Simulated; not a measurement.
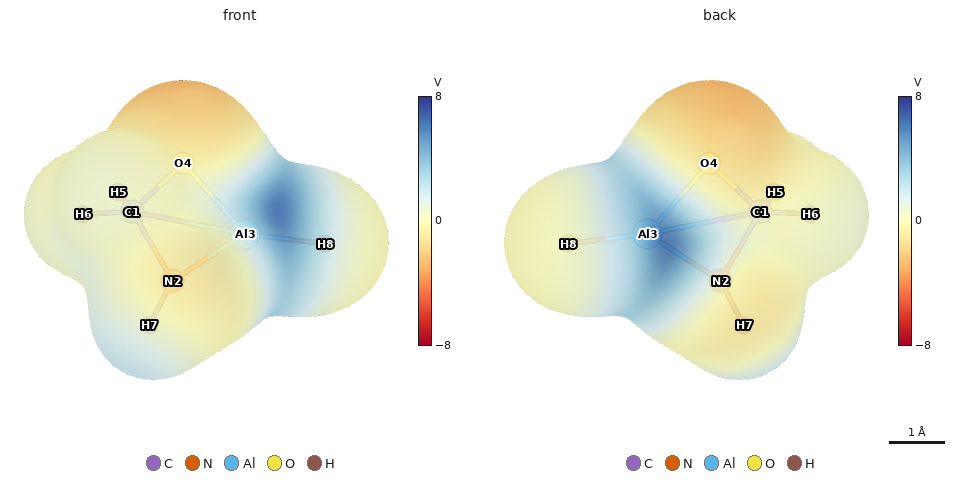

CH$_{4}$AlNO. The molecular electrostatic potential painted on the density surface at 0.004 e/bohr³, seen from the front and from behind; red is negative and blue positive.

Geometry: PBE0-D4/def2-TZVP.

These are results of isolated molecule in a Gaussian basis; Hartree-Fock, not measurements.

Input file:

```
crystal:
  periodic: [false, false, false]
  atoms:
    - {symbol: C, position_ang: [-0.254000, 0.762000, -0.440000]}
    - {symbol: "N", position_ang: [0.576900, 0.253100, 0.654700]}
    - {symbol: Al, position_ang: [0.036100, -1.359500, 0.209100]}
    - {symbol: O, position_ang: [-0.820500, -0.429100, -0.975000]}
    - {symbol: H, position_ang: [0.332400, 1.276900, -1.213500]}
    - {symbol: H, position_ang: [-1.052500, 1.431000, -0.090700]}
    - {symbol: H, position_ang: [1.107700, 0.887000, 1.221500]}
    - {symbol: H, position_ang: [0.166000, -2.878600, 0.578000]}
basis:
  gaussian: {orbitals: def2-SVP}
hamiltonian: {xc: hf}
accuracy: high
output: {forces: true, orbitals: {seedname: orbitals}}
```

Launched as:

```sh
dft run in.yaml --threads 1 --pin off --max-ram 2610MiB --events-out events.jsonl --progress --plain --runs-dir runs
```

> Describe the electrostatic potential map.

The most negative region (about −2.7 V) lies over O4, the most positive (about +6.2 V) over Al3. O4 is a likely acceptor of a hydrogen bond.

> How polar is the molecule by this calculation?

Its dipole moment is 2.23 D.

Run time: the run behind this (8 atoms in its input) took 2.1 s (wall time) on one thread of AMD EPYC 9R14 (Zen 4). The host was shared, so the time is rough. The program was a development build.
